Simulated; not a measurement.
# MoSi2N4/MoSi2N4 (MoSi2N4 type bilayer): the gap up the ladder of methods, part 2 of 2

What gap does each level of theory give for MoSi2N4/MoSi2N4 (MoSi2N4 type bilayer), and in what time?

Density functionals, hybrids and G0W0, plane waves, PAW. Known limits of the many-body steps: finite bands, screening cutoff and k mesh; no spin-orbit coupling in G0W0; screening cutoff under 40 eV in some runs.

So far. Step 3 (PBE+SOC on the 9×9×1 mesh): Over mesh and listed points the gap is 1.698 eV, from k = Γ to k = (0.333, 0.333, 0.000). The least direct gap found is 2.033 eV, at k = (0.333, 0.333, 0.000). PBE+SOC against PBE: 1.698 − 1.701 = −0.003 eV, with the same mesh, set of files (read in its fully relativistic form for the spin-orbit run) and cutoff, and both edges at the same k points.

## (5) G0W0@PBE, 6×6×1 mesh, 381 empty bands, screening to 55 eV, PAW set soft_1 files

G0W0 replaces the xc potential by a self-energy built once from the orbitals of the start. Levels are corrected in the window of bands that the input names, at points of the mesh.

This step: G0W0 on PBE, plane waves, PAW; PAW set soft_1.

The input, input.yaml:

```yaml
crystal:
  lattice:
    - [2.8944902083, 0.0, 0.0]
    - [-1.4472451041, 2.5067020514, 0.0]
    - [0.0, 0.0, 56.7]
  atoms:
    - { symbol: Mo, position: [0.0, 0.0, 0.4137932901] }
    - { symbol: "N", position: [0.3333333333, 0.6666666667, 0.4357039036] }
    - { symbol: "N", position: [0.3333333333, 0.6666666667, 0.3918716826] }
    - { symbol: Si, position: [0.3333333333, 0.6666666667, 0.4663730812] }
    - { symbol: Si, position: [0.3333333333, 0.6666666667, 0.3611838387] }
    - { symbol: "N", position: [0.6666666667, 0.3333333333, 0.4752382644] }
    - { symbol: "N", position: [0.6666666667, 0.3333333333, 0.3521819916] }
    - { symbol: Mo, position: [0.0, 0.0, 0.5862067099] }
    - { symbol: "N", position: [0.6666666667, 0.3333333333, 0.6081283174] }
    - { symbol: "N", position: [0.6666666667, 0.3333333333, 0.5642960964] }
    - { symbol: Si, position: [0.6666666667, 0.3333333333, 0.6388161613] }
    - { symbol: Si, position: [0.6666666667, 0.3333333333, 0.5336269188] }
    - { symbol: "N", position: [0.3333333333, 0.6666666667, 0.6478180084] }
    - { symbol: "N", position: [0.3333333333, 0.6666666667, 0.5247617356] }
  periodic: [true, true, false]
kpoints:
  mp_grid: { grid: [6, 6, 1] }
hamiltonian:
  xc: pbe
  pseudopotentials: { kind: paw, paw: { folder: soft_1 } }
scf:
  occupations: { method: fixed }
  convergence: { dr2_threshold: 1.0e-10 }
gw:
  n_empty_bands: 381
  ecut_chi: 55.0
  qp_bands: [v4, c4]
  qp_kpoints: band_edges
  screening: { model: contour_deformation }
```

Command:

```console
dft run input.yaml --threads 8 --pin off --max-ram 17510MiB --backend cpu --events-out ev --progress --plain --runs-dir out
```

Numbers of over 12 decimals in the logs are rounded to 6 here.

What it wrote:

```text
[...]
Crystal: 14 atoms, lattice volume = 411.394 Å³
Basis set: ecut = 420 eV, 8049 PW (Γ)
Bands: 56, of which v1, the nominal top of the filled ones, is band 42 counted from 1 (41 counted from 0)
Symmetry: 12 space group operations
[...]
k-points: 7 of 36
[...]
0    46     -2.5615   -15.2318    -3.8144   -20.2105  0.7532    -1.3620    -1.3972  root
[...]
6    43     -3.6052   -17.2246    -3.2443   -21.5584  0.7567    -2.4911    -2.5158  root
     6    44     -3.6052   -17.2246    -3.2443   -21.5584  0.7567    -2.4911    -2.5158  root
     6    45     -1.2777   -16.0987    -5.0593   -22.2987  0.7315    -0.0848    -0.1369  root
     6    46     -1.2777   -16.0987    -5.0593   -22.2987  0.7315    -0.0848    -0.1369  root
[key lines of the parts left out:]
SCF converged after 16 iterations
Free energy (F): -15540.172451 eV
Fermi energy:    -5.305528 eV
```

The job ended after 1.8 min (8 threads of Arm Neoverse V2, shared host; peak memory 4.6 GiB).

Numbers from this step:

```yaml
bands_summed: 423
plane_waves_in_the_screening_matrix: 375
g0w0_gap_over_the_corrected_points: 2.458 eV
k_of_the_valence_top: 0, 0, 0
k_of_the_conduction_bottom: 0.3333, 0.3333, 0
starting_gap_on_the_mesh: 1.700 eV
z_at_the_valence_top: 0.7622
z_at_the_conduction_bottom: 0.7567
least_direct_g0w0_gap_over_the_corrected_points: 2.818 eV
```

Over 6 of 7 irreducible mesh points the G0W0 gap is 2.458 eV, from k = Γ to k = (0.333, 0.333, 0.000). The PBE gap of this run on the mesh is 1.700 eV. The two states that bound the G0W0 gap lie that far apart at the start, so the correction of the gap is 2.458 − 1.700 = +0.758 eV.

## (6) Gap and time by level

Each gap is the least one over the points named; times are wall times on shared hosts, not benchmarks. A G0W0 time includes the run's own self-consistent start. Runs with listed points see these and the mesh alone, so an edge that moves elsewhere is missed. Rows marked * are further runs, not shown as steps, whose inputs differ from the G0W0 step on the same start in the columns given; solver thresholds can differ too.

```
    level   mesh       files, cutoff  bands summed, screening                          points  gap (eV)  valence top      conduction bottom  least direct gap (eV)     time
      PBE  9×9×1  soft_1 PAW, 420 eV                        -                   mesh and path     1.701            Γ  (0.333, 0.333, 0.000)                  2.101    6.3 s
  PBE+SOC  9×9×1  soft_1 PAW, 420 eV                        -          mesh and listed points     1.698            Γ  (0.333, 0.333, 0.000)                  2.033     40 s
    HSE06  6×6×1  soft_1 PAW, 420 eV                        -          mesh and listed points     2.264            Γ  (0.333, 0.333, 0.000)                  2.595     64 s
G0W0@PBE*  6×6×1  soft_1 PAW, 420 eV               195, 30 eV  6 of 7 irreducible mesh points     2.518            Γ  (0.333, 0.333, 0.000)                  2.836     41 s
 G0W0@PBE  6×6×1  soft_1 PAW, 420 eV               423, 55 eV  6 of 7 irreducible mesh points     2.458            Γ  (0.333, 0.333, 0.000)                  2.818  1.8 min
```

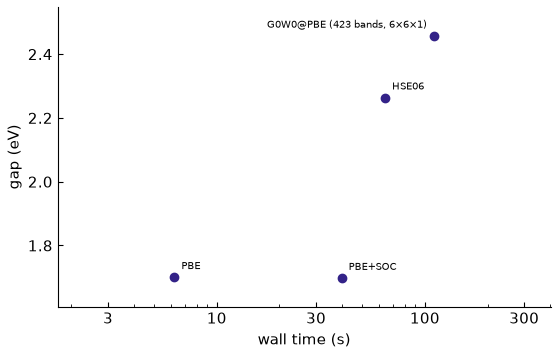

Gap against wall time for the runs shown as steps.

## (7) Summary of results

```
PBE, over mesh and path                                          : 1.701 eV
PBE+SOC, over mesh and listed points                             : 1.698 eV
HSE06, over mesh and listed points                               : 2.264 eV
G0W0@PBE (423 bands, 6×6×1), over 6 of 7 irreducible mesh points : 2.458 eV
known limits                                                     : finite bands, screening cutoff and k mesh; no spin-orbit coupling in G0W0; screening cutoff under 40 eV in some runs
```

The rows run from 1.698 eV (PBE+SOC) to 2.518 eV (G0W0@PBE (195 bands, 6×6×1)). They differ in mesh, bands and screening cutoff of G0W0 and the points over which the gap was sought as well as in level, so only pairs that share these are like for like. PBE+SOC against PBE: 1.698 − 1.701 = −0.003 eV, with the same mesh, set of files (read in its fully relativistic form for the spin-orbit run) and cutoff, and both edges at the same k points. The spin-orbit run sees mesh and listed points alone, so its gap is an upper bound: the coupling can move an edge off these points, and the change over the zone, its sign included where it is small, is not known. G0W0@PBE (423 bands, 6×6×1) moves the gap of its own start on the mesh by 2.458 − 1.700 = +0.758 eV, between the same two levels. Both edges that PBE shows over mesh and path lie at k points where levels were corrected. Levels at other points were not corrected, so a lower G0W0 gap elsewhere in the zone is not ruled out. What spin-orbit coupling does to the G0W0 levels was not computed, so no sum with the G0W0 gap is formed. For G0W0@PBE: from 195 bands and 30 eV to 423 bands and 55 eV the gap moves by 2.458 − 2.518 = −0.060 eV; bands and screening cutoff rise together, so their parts are not told apart. Two runs can't test a law of convergence, so the limit is not known. The G0W0 runs are scalar-relativistic. No pair of G0W0 runs that differ in the mesh alone is shown (6×6×1 is a supercell whose nearest images lie 17 Å apart), so the error from the mesh is not known here. G0W0 is shown with one set of atomic data (soft_1 PAW), so the error from the files is not known here. A screening cutoff under 40 eV is crude: G0W0@PBE with 195 bands at 30 eV.

[Paths, hosts, dates, memory and timing lines, banners, echoed tables and standing remarks are left out of the program output.]

[Logs are printed without paths, hosts, clocks, repeated set-up lines and the standing remarks that a program may print on its own settings, such as how far it seeks lower states.]

[Runs of the session that timed out or met a known fault of the program may be left out.]

[Cells called generated may have been cut or substituted from an entry of the Crystallography Open Database or the Materials Project.]

[Hosts, paths, dates, database ids (printed as entryN), source tags and the programs' standing remarks are cut or masked in the printed files.]
